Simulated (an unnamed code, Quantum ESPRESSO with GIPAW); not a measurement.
# The ²⁹Si spectrum of Li₄B₄Si₅O₁₈ glass and what it is made of

The model of borosilicate glass has 31 atoms (Li₄B₄Si₅O₁₈). It was melted and quenched by classical molecular dynamics and then relaxed with PBE. GIPAW shieldings (PBE, Quantum ESPRESSO) of its 5 Si atoms became shifts by a line fitted to 11 measured values of crystals (zero: tetramethylsilane), with a scatter of 1.4 ppm. The spectrum is drawn for fast spinning at 14.1 T, each atom's line broadened by 4 ppm. The legend counts the atoms of each kind, Qⁿ having n bridging oxygens.

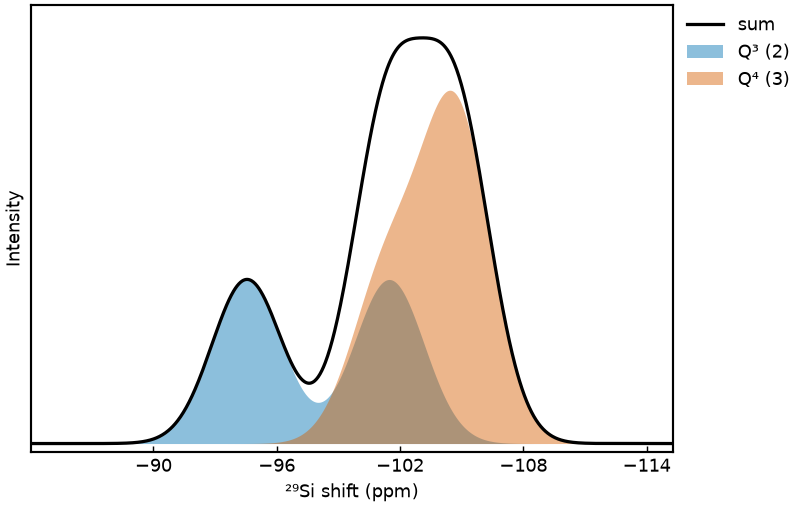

On average the isotropic shift is −98.0 ppm for Q³ and −103.6 ppm for Q⁴. No two atoms of a glass have quite the same surroundings, which spreads their shifts into a band. Its humps here come from there being just 5 atoms. The cell is small and was cooled many orders of magnitude faster than a real melt, so the shares of the kinds of atom aren't those of the real glass; how the kinds differ is what it shows.

Values given without a source come from calculations.

Wall times in the study that this comes from, which may hold more runs than are used here (PBE, Li4Si5B4O18, 31 atoms, k-mesh 2×2×2), on shared hosts:

| program | run | cutoff | hardware | wall time |
| --- | --- | --- | --- | --- |
| unnamed code | cell relaxation | 420 eV | 4 threads of Arm Neoverse V1 | 99 s |
| unnamed code | SCF and fields at the nuclei | 420 eV | 4 threads of Arm Neoverse V1 | 9.9 s |

Each time is that of one step. Some steps read the files of earlier runs, which need not all be listed here.

[This study's Quantum ESPRESSO runs used a patched development version (8.0dev).]
